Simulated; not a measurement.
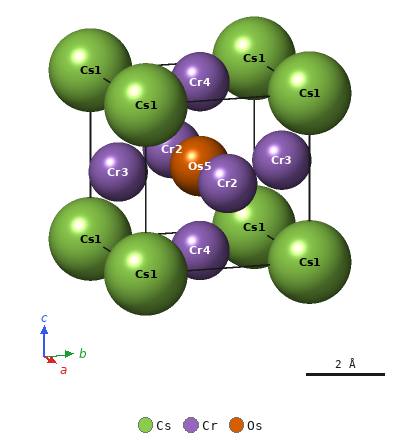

*The structure (spheres-only view of the cell of the calculation, seen slightly off an axis; atoms are numbered from 1 in the order of the input). An atom can appear more than once, as a periodic image.*

# Single-point calculation of CsCr$_{3}$Os

CsCr$_{3}$Os (Pm-3m, 5 atoms in the cell), computed with DFT r2SCAN, scalar-relativistic, plane waves, PAW, spin-polarised.

The structure was made by swapping elements on the sites of another compound; it need not be a known phase. It belongs to a series of runs on one base structure; here: cubic perovskite type (Pm-3m, No. 221). Figures and captions count atoms from 1; the log counts them from 0 in places.

The input
```yaml
crystal:
  lattice:
    - [4.465540278, 0.0, 0.0]
    - [0.0, 4.465540278, 0.0]
    - [0.0, 0.0, 4.465540278]
  atoms:
    - { symbol: Cs, position: [0.0, 0.0, 0.0] }
    - { symbol: Cr, position: [0.0, 0.5, 0.5], spin: 3.0 }
    - { symbol: Cr, position: [0.5, 0.0, 0.5], spin: 3.0 }
    - { symbol: Cr, position: [0.5, 0.5, 0.0], spin: 3.0 }
    - { symbol: Os, position: [0.5, 0.5, 0.5] }
basis:
  ecutwfc: 500
kpoints:
  mp_grid: { grid: [4, 4, 4] }
hamiltonian:
  xc: r2scan
scf:
  occupations: { method: gaussian, width: 0.1 }
  lower_state_search: "off"
output:
  forces: true
  stress: true
  eigenvalues: true
  populations: true
magnetization:
  spin_polarized: true
```

Machine: 1 thread of Arm Neoverse V1, 24 GiB of memory available, shared host.

Launch command:
```bash
dft run input.yaml --threads 1 --pin off --max-ram 2560MiB --backend cpu --events-out ev --progress --plain --runs-dir out
```

What the program printed
```
Engine: dft, aarch64-unknown-linux-gnu
Pseudopotentials: kind: paw
Pseudopotential: Cs, paw, valence charge 9, recommended cutoff 500 eV (meta_gga), Cs.paw
Pseudopotential: Cr, paw, valence charge 14, recommended cutoff 500 eV (meta_gga), Cr.paw
Pseudopotential: Os, paw, valence charge 16, recommended cutoff 500 eV (meta_gga), Os.paw
Functional definition: r2SCAN
  parameter k0 = 0.174
  parameter k1 = 0.065
  parameter a1 = 4.9479
  exchange = r2scan_x(k0 = k0, k1 = k1, a1 = a1)
  correlation = r2scan_c
Crystal: 5 atoms, lattice volume = 89.048 Å³
Basis set: ecut = 500 eV, 2301 PW (Γ), exchange–correlation on 144×144×144 points (64 copies of the dense FFT grid, shifted against one another)
Bands: 46, of which v1, the nominal top of the filled ones, is band 34 counted from 1 (33 counted from 0)
Symmetry: 48 space group operations
Space group: Pm-3m (ITA 221), of the structure as read, at distance tolerance 4.5e-5 Å
Magnetic group: BNS 221.92 (UNI 1594), of the structure as read, at distance tolerance 4.5e-5 Å
k-points: 10 of 64
Non-local potential: Cs, projectors of the file, l = 0: 3, l = 1: 2, l = 2: 2, l = 3: 2
Non-local potential: Cr, projectors of the file, l = 0: 3, l = 1: 2, l = 2: 3, l = 3: 1
Non-local potential: Os, projectors of the file, l = 0: 3, l = 1: 2, l = 2: 2, l = 3: 1
PAW form: soft (Blöchl's): semilocal exchange-correlation on the pseudo side does not see the compensation charge
PAW frozen core: Cs, regenerated for the run's functional (the file was generated under x = pbe(κ = 0.804, μ = 0.2195149727645171), c = pbe(β = 0.06672455060314922))
PAW frozen core: Cr, regenerated for the run's functional (the file was generated under x = pbe(κ = 0.804, μ = 0.2195149727645171), c = pbe(β = 0.06672455060314922))
PAW frozen core: Os, regenerated for the run's functional (the file was generated under x = pbe(κ = 0.804, μ = 0.2195149727645171), c = pbe(β = 0.06672455060314922))
PAW one-centre angular grid: Cs, 302 points (default); XC on 160 Gauss nodes
PAW one-centre angular grid: Cr, 590 points (default); XC on 160 Gauss nodes
PAW one-centre angular grid: Os, 590 points (default); XC on 160 Gauss nodes
Initial density: superposition of atomic densities (chi_scale 0.1, normalization cell, long waves kept (reshape's long-wave potential 0.00 eV rms))
Starting moments: Σ|m| = 9 μB on 3 of 5 sites
Initial wavefunctions: pseudopotential atomic-orbital guess
Functional: x = r2scan, c = r2scan; τ floored in thin density (d = 2e-4 eV/Å³)
SCF iter   1: F=-27211.513421 eV  HF=-27224.978707 eV  |F-HF|=1.35e1  |Δ(HF+E_count)|=         —  Δρ=8.40e-2 (↑8.40e-2 ↓5.41e-2)  dr2=1.66e1  dr2_τ=1.02e-1  dr2_m=5.03e-1  M=7.491 μB ∫|m|=8.034 μB  β_m=0.30  ethr=3.10e-3  ⟨swp⟩=6.0  Hψ=3438  notcnv=0
preconditioner: auto → Kerker (q_TF=auto, 2.602 Å⁻¹)  [metal: Δε(μ)=0.049 eV  Ē_g=7.057 eV  σ=0.100 eV  W_gap=0.26  n_scr=26 (ndim 8)  ℏωp=22.6 eV  f_vac=0.000  D(μ)=2.48/eV (n_scr^D=18)]
spin=Collinear: Kerker preconditioning applied to the charge; magnetization (m = ρ↑ − ρ↓) channel mixes plain (no charge-response kernel on spin).
SCF iter   2: F=-27222.450149 eV  HF=-27222.771929 eV  |F-HF|=3.22e-1  |Δ(HF+E_count)|=    2.21e0  Δρ=2.83e-2 (↑2.83e-2 ↓2.83e-2)  dr2=1.48e0  dr2_τ=4.15e-2  dr2_m=2.99e-1  M=8.316 μB ∫|m|=9.049 μB  β_m=0.30  ethr=3.10e-3  ⟨swp⟩=2.8  Hψ=1924  notcnv=0  defer=76  κ⁻¹=1.0e0(r=1)
SCF iter   3: F=-27222.945605 eV  HF=-27222.912845 eV  |F-HF|=3.28e-2  |Δ(HF+E_count)|=   1.41e-1  Δρ=2.12e-2 (↑2.11e-2 ↓2.12e-2)  dr2=5.42e-1  dr2_τ=1.03e-2  dr2_m=2.13e-1  M=8.300 μB ∫|m|=9.136 μB  β_m=1.20  ethr=2.20e-3  ⟨swp⟩=2.0  Hψ=1201  notcnv=0  defer=76
Mixer restart at iter 3: flushing history
spin-set hold released at iteration 3 (the charge has settled, or the pull on large starting moments outlasts its swing): the magnetisation degrees of freedom join the quasi-Newton model from the next iteration; the mixer history was flushed
SCF iter   4: F=-27223.142152 eV  HF=-27223.079991 eV  |F-HF|=6.22e-2  |Δ(HF+E_count)|=   1.67e-1  Δρ=1.07e-2 (↑9.85e-3 ↓1.07e-2)  dr2=2.41e-1  dr2_τ=4.73e-3  dr2_m=5.29e-3  M=8.244 μB ∫|m|=9.366 μB  β_m=1.20  ethr=8.08e-4  ⟨swp⟩=2.4  Hψ=1504  notcnv=0  defer=68  κ⁻¹=1.0e0(r=1)
SCF iter   5: F=-27223.205898 eV  HF=-27223.150857 eV  |F-HF|=5.50e-2  |Δ(HF+E_count)|=   7.09e-2  Δρ=6.49e-3 (↑6.49e-3 ↓6.15e-3)  dr2=8.85e-2  dr2_τ=1.84e-3  dr2_m=1.19e-3  M=8.319 μB ∫|m|=9.515 μB  β_m=1.20  ethr=3.60e-4  ⟨swp⟩=2.1  Hψ=1498  notcnv=0  defer=64  κ⁻¹=1.6e-1(r=2)
SCF iter   6: F=-27223.223409 eV  HF=-27223.206470 eV  |F-HF|=1.69e-2  |Δ(HF+E_count)|=   5.56e-2  Δρ=3.49e-3 (↑3.49e-3 ↓3.02e-3)  dr2=3.01e-2  dr2_τ=5.36e-4  dr2_m=4.06e-4  M=8.450 μB ∫|m|=9.668 μB  β_m=1.20  ethr=1.32e-4  ⟨swp⟩=2.0  Hψ=1382  notcnv=0  defer=64  κ⁻¹=1.9e-2(r=3)
SCF iter   7: F=-27223.229948 eV  HF=-27223.223288 eV  |F-HF|=6.66e-3  |Δ(HF+E_count)|=   1.68e-2  Δρ=2.13e-3 (↑2.09e-3 ↓2.13e-3)  dr2=1.45e-2  dr2_τ=2.23e-4  dr2_m=5.39e-5  M=8.498 μB ∫|m|=9.727 μB  β_m=1.20  ethr=4.49e-5  ⟨swp⟩=2.1  Hψ=1191  notcnv=0  defer=64  κ⁻¹=7.9e-3(r=4)
SCF iter   8: F=-27223.234224 eV  HF=-27223.234292 eV  |F-HF|=6.80e-5  |Δ(HF+E_count)|=   1.10e-2  Δρ=7.67e-4 (↑7.67e-4 ↓6.24e-4)  dr2=2.10e-3  dr2_τ=1.56e-5  dr2_m=4.27e-5  M=8.539 μB ∫|m|=9.810 μB  β_m=1.20  ethr=2.16e-5  ⟨swp⟩=2.0  Hψ=1678  notcnv=0  defer=64  κ⁻¹=1.7e-3(r=5)
SCF iter   9: F=-27223.234595 eV  HF=-27223.234323 eV  |F-HF|=2.72e-4  |Δ(HF+E_count)|=   3.09e-5  Δρ=4.45e-4 (↑4.45e-4 ↓4.36e-4)  dr2=7.69e-4  dr2_τ=9.67e-6  dr2_m=5.73e-6  M=8.541 μB ∫|m|=9.821 μB  β_m=1.20  ethr=3.14e-6  ⟨swp⟩=1.6  Hψ=1030  notcnv=0  defer=64  κ⁻¹=5.7e-4(r=6)
SCF iter  10: F=-27223.234821 eV  HF=-27223.234643 eV  |F-HF|=1.78e-4  |Δ(HF+E_count)|=   3.20e-4  Δρ=2.90e-4 (↑2.74e-4 ↓2.90e-4)  dr2=2.10e-4  dr2_τ=3.37e-6  dr2_m=1.13e-6  M=8.540 μB ∫|m|=9.817 μB  β_m=1.20  ethr=1.15e-6  ⟨swp⟩=2.0  Hψ=1233  notcnv=0  defer=64  κ⁻¹=8.6e-5(r=7)
SCF iter  11: F=-27223.234861 eV  HF=-27223.234816 eV  |F-HF|=4.53e-5  |Δ(HF+E_count)|=   1.73e-4  Δρ=1.57e-4 (↑1.57e-4 ↓1.51e-4)  dr2=7.03e-5  dr2_τ=1.00e-6  dr2_m=2.45e-7  M=8.543 μB ∫|m|=9.820 μB  β_m=1.20  ethr=3.14e-7  ⟨swp⟩=2.0  Hψ=1234  notcnv=0  defer=64  κ⁻¹=5.0e-5(r=8)
SCF iter  12: F=-27223.234873 eV  HF=-27223.234861 eV  |F-HF|=1.25e-5  |Δ(HF+E_count)|=   4.50e-5  Δρ=9.20e-5 (↑9.20e-5 ↓7.56e-5)  dr2=1.25e-5  dr2_τ=4.75e-7  dr2_m=7.76e-7  M=8.544 μB ∫|m|=9.820 μB  β_m=1.20  ethr=1.05e-7  ⟨swp⟩=2.0  Hψ=1388  notcnv=0  defer=64  κ⁻¹=2.5e-5(r=8)
SCF iter  13: F=-27223.234879 eV  HF=-27223.234870 eV  |F-HF|=9.43e-6  |Δ(HF+E_count)|=   9.21e-6  Δρ=4.97e-5 (↑4.97e-5 ↓4.80e-5)  dr2=4.11e-6  dr2_τ=1.35e-7  dr2_m=8.52e-8  M=8.544 μB ∫|m|=9.819 μB  β_m=1.20  ethr=1.86e-8  ⟨swp⟩=2.0  Hψ=1360  notcnv=0  defer=64  κ⁻¹=3.4e-5(r=8)
SCF iter  14: F=-27223.234880 eV  HF=-27223.234877 eV  |F-HF|=2.85e-6  |Δ(HF+E_count)|=   7.38e-6  Δρ=4.03e-5 (↑4.03e-5 ↓2.64e-5)  dr2=2.40e-6  dr2_τ=3.83e-8  dr2_m=1.21e-7  M=8.543 μB ∫|m|=9.818 μB  β_m=1.20  ethr=6.14e-9  ⟨swp⟩=2.0  Hψ=1360  notcnv=0  defer=64  κ⁻¹=2.6e-5(r=8)
SCF iter  15: F=-27223.234881 eV  HF=-27223.234880 eV  |F-HF|=3.50e-7  |Δ(HF+E_count)|=   3.07e-6  Δρ=2.16e-5 (↑2.16e-5 ↓1.25e-5)  dr2=5.39e-7  dr2_τ=9.88e-9  dr2_m=8.45e-8  M=8.543 μB ∫|m|=9.819 μB  β_m=1.20  ethr=3.58e-9  ⟨swp⟩=2.0  Hψ=1273  notcnv=0  defer=64  κ⁻¹=9.7e-6(r=8)
SCF iter  16: F=-27223.234881 eV  HF=-27223.234881 eV  |F-HF|=1.18e-7  |Δ(HF+E_count)|=   5.90e-7  Δρ=4.95e-6 (↑4.70e-6 ↓4.95e-6)  dr2=2.51e-8  dr2_τ=9.02e-10  dr2_m=4.35e-10  M=8.544 μB ∫|m|=9.819 μB  β_m=1.20  ethr=1.49e-10  ⟨swp⟩=8.0  Hψ=3827  notcnv=0  κ⁻¹=3.6e-5(r=8)
SCF iter  17: F=-27223.234881 eV  HF=-27223.234881 eV  |F-HF|=7.04e-8  |Δ(HF+E_count)|=   6.61e-8  Δρ=3.22e-6 (↑3.22e-6 ↓3.20e-6)  dr2=1.21e-8  dr2_τ=3.34e-10  dr2_m=2.25e-10  M=8.544 μB ∫|m|=9.819 μB  ethr=3.75e-11  ⟨swp⟩=3.0  Hψ=2161  notcnv=0
SCF 1 converged in 17 iterations: F = -27223.234881 eV  dr2 = 1.21e-8
  greatest PAW one-centre occupation: 1.000 electrons in one spin orbital (limit 2), on the Os atom at site 4 (counted from 0), in its partial waves of l = 0
```

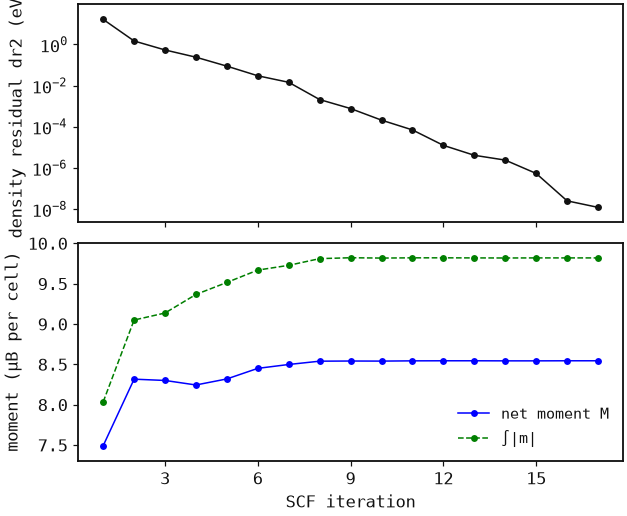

*Convergence of the self-consistent field: density residual dr2 and magnetic moment against the SCF iteration.*

The residual falls at every step. The net moment goes from 7.5 to 8.5 μB per cell.

```
this state was not tested for a lower state beside it, because the mixer in use, unlike msr1, does not test its closes by its own steps (another_mixer; see scf.mixing.algorithm and scf.lower_state_search)
SCF converged after 17 iterations
Magnetization: 8.5440 μB (37.7720 up, 29.2280 down)
Absolute magnetization: 9.8188 μB (∫|ρ↑−ρ↓|, with the PAW one-centre terms)
Spin contamination: 0.4020 ħ² per cell (⟨S²⟩ above its minimum at these occupations)
Per-site moments (μB) at R_I (Å): [(0.08908720766973764, 1.3025156975471273), (2.5916841301120352, 0.9210176823374999), (2.5916841301120357, 0.9210176823374999), (2.591684130112033, 0.9210176823374999), (-0.4336034833274562, 0.9210176823374999)]
Free energy (F): -27223.234881 eV
Harris-Foulkes:  -27223.234881 eV  (|F-HF|=7.04e-8)
Internal energy: -27223.218193 eV  (E = F + TS)
E sigma→0 (E₀):  -27223.226537 eV
Entropy (-TS):   -0.016688 eV (-3.338 meV/atom)
Fermi energy:    15.571042 eV
--- Per-component energies (eV) ---
  E_band       = -840.219560
  E_kinetic    = 1758.357418
  E_local      = -7222.327676  (includes V_loc(G=0)·N_el)
  E_nonlocal   = 293.036016
  E_hartree    = 3165.581732
  E_xc         = -829.999750
  E_vxc        = -1054.893677  (∫ρ·V_xc dr)
  E_paw        = -17760.418170  (= ΣΔE_a)
  E_vpaw       = -1008.802923  (= ΣTr[D̂ρ^β])
  E_aug_tail   = 0.000506  (compensation charges beyond the density's cutoff)
  E_vtau       = 63.242599  (kinetic-family band-sum trace: ∫τ·v_τ [+ j·A + Jᵃ·Aᵃ] dr)
  E_ewald      = -6626.296154
  E_core_change = -1.152116  (= ΣΔE_core)
  E_smearing   = -0.016688  (= −TS)
  E_closure    = -0.000000  (closes the sum)
  Σ components = -27223.234881   (vs F -27223.234881, Δ=0.00e0)
--- Forces (eV/Å), atoms counted from 1 ---
  atom   1  Cs    -0.00000000    -0.00000000    -0.00000000
  atom   2  Cr     0.00000000     0.00000000    -0.00000000
  atom   3  Cr     0.00000000    -0.00000000    -0.00000000
  atom   4  Cr     0.00000000     0.00000000     0.00000000
  atom   5  Os     0.00000000    -0.00000000    -0.00000000
  max |Σ_I F_I| component: 3.17e-28 eV/Å
--- Stress (GPa, compression-positive) ---
       33.947384      -0.000000       0.000000
       -0.000000      33.947384       0.000000
        0.000000       0.000000      33.947384
  P = ⅓ Tr σ = 33.9474 GPa (339.474 kbar)
--- Band table (eV; the first three rows and the last of 20) ---
  k-point 0 ↑: bands = ["-72.4033", "-60.2995", "-60.2950", "-60.2950", "-32.1266", "-32.1266", "-32.1266", "-30.5043", "-30.5043", "-30.5043", "-30.5034", "-30.5034", "-30.5034", "-29.7347", "-29.7347", "-29.7347", "-7.3661", "5.9791", "5.9791", "5.9791", "8.3999", "9.5039", "9.5039", "9.7961", "9.7961", "9.7961", "12.1684", "12.1684", "12.4143", "13.6354", "13.6354", "13.6354", "15.0073", "15.1186", "15.1186", "15.1186", "16.5772", "16.5772", "17.8167", "17.8167", "17.8167", "18.0271", "18.0271", "18.0271", "20.9251", "20.9251"]
  k-point 1 ↑: bands = ["-72.4028", "-60.2999", "-60.2968", "-60.2950", "-32.1224", "-32.1224", "-31.8569", "-30.5073", "-30.5073", "-30.5050", "-30.5046", "-30.5038", "-30.5038", "-30.0494", "-29.7371", "-29.7371", "-7.3346", "5.3249", "5.9274", "5.9274", "9.1042", "9.5428", "9.8624", "10.2776", "10.2776", "10.3077", "12.4917", "12.5208", "12.9377", "13.5136", "13.8427", "13.8427", "14.3529", "14.3529", "14.7559", "15.1191", "15.6025", "16.5842", "16.8248", "17.0248", "17.0248", "18.0164", "18.1783", "18.1783", "19.2406", "21.1640"]
  k-point 2 ↑: bands = ["-72.4022", "-60.3010", "-60.2980", "-60.2950", "-32.1181", "-32.1181", "-31.4293", "-30.5550", "-30.5106", "-30.5106", "-30.5049", "-30.5038", "-30.5038", "-30.4732", "-29.7396", "-29.7396", "-7.3027", "4.8460", "5.8798", "5.8798", "9.5070", "9.5798", "9.9328", "10.9946", "10.9946", "12.4922", "12.5223", "13.0051", "13.2747", "13.2747", "13.3879", "13.6571", "13.6685", "14.1704", "14.1704", "14.2954", "15.1196", "15.7129", "16.6030", "17.0027", "17.0027", "17.3721", "17.3721", "18.0067", "18.3451", "22.2222"]
  k-point 9 ↓: bands = ["-72.7407", "-56.5319", "-56.5319", "-56.5319", "-31.8446", "-31.8446", "-31.8446", "-27.4298", "-27.3589", "-27.3589", "-26.4696", "-26.4696", "-26.4696", "-26.3873", "-26.3873", "-26.3873", "-7.1438", "5.4905", "5.4905", "5.4905", "12.3066", "12.3066", "12.3066", "12.3918", "12.7327", "12.7327", "12.7327", "13.0849", "13.0849", "16.3608", "16.3608", "16.3608", "16.5376", "16.9140", "16.9140", "16.9140", "18.1603", "18.1603", "18.5267", "18.5267", "18.5267", "19.2586", "19.2586", "19.2586", "21.1513", "21.1513"]
--- Löwdin populations: 5 sites ---
  site symbol       q [e]    m [muB]
     0     Cs      8.2391     0.1073
     1     Cr     13.9569     3.0806
     2     Cr     13.9569     3.0806
     3     Cr     13.9569     3.0806
     4     Os     16.1840    -0.6791
  spilling = 0.010540 (of n_electrons = 67.000000)
```

File populations.tsv
```
# site	symbol	l	j	q_up	q_dn
# orbitals = lowdin
# n_electrons = 67.000000
# spilling = 0.010540
0	Cs	0_5S	-	0.945729	0.923262
0	Cs	0_6S	-	0.291288	0.299151
0	Cs	1_5P	-	2.936211	2.843470
1	Cr	0_3S	-	0.993762	0.994430
1	Cr	0_4S	-	0.381285	0.404882
1	Cr	1_3P	-	2.995490	2.995821
1	Cr	2_3D	-	4.148192	1.043033
2	Cr	0_3S	-	0.993762	0.994430
2	Cr	0_4S	-	0.381285	0.404882
2	Cr	1_3P	-	2.995490	2.995821
2	Cr	2_3D	-	4.148192	1.043033
3	Cr	0_3S	-	0.993762	0.994430
3	Cr	0_4S	-	0.381285	0.404882
3	Cr	1_3P	-	2.995490	2.995821
3	Cr	2_3D	-	4.148192	1.043033
4	Os	0_5S	-	0.980888	0.976874
4	Os	0_6S	-	0.549108	0.595667
4	Os	1_5P	-	2.989275	2.977680
4	Os	2_5D	-	3.233201	3.881352
```

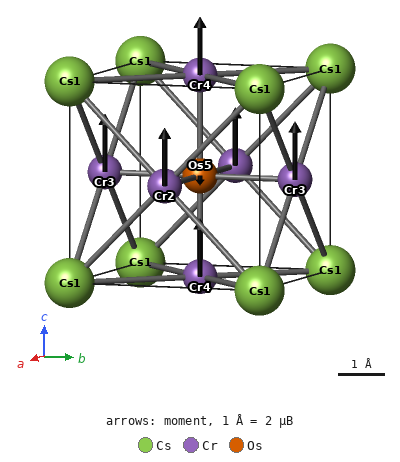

*Magnetic moments of the sites as black arrows (ball-and-stick view of the cell of the calculation, seen slightly off an axis; atoms are numbered from 1 in the order of the input); small moments hardly show. The run is collinear, so the axis drawn is arbitrary.*

Site moments: all 3 Cr atoms (2.59 μB); Os5 (−0.43 μB); Cs1 (0.09 μB). They are counted near the atoms and needn't add up to the moment of the cell.

Key numbers

- outcome: converged
- space group (tolerance 0.01 Å): Pm-3m (221)
- electrons treated: 67
- free energy: −27223.2349 eV
- Fermi energy: 15.571 eV
- gap on the k-point mesh: none (metallic)
- net moment of the cell: 8.54 μB
- integrated absolute moment: 9.82 μB
- pressure: 33.95 GPa
- largest force (length of the vector): under 0.001 eV/Å
- wall time: 32 s
- peak memory: 0.63 GiB

Remarks

The electronic state found may not be the lowest one. Warnings of the run: the state was not tested for a lower one. Spin–orbit coupling is left out, which matters for Os. The cell is under a pressure of 34 GPa at this level, so it is not at its equilibrium volume.
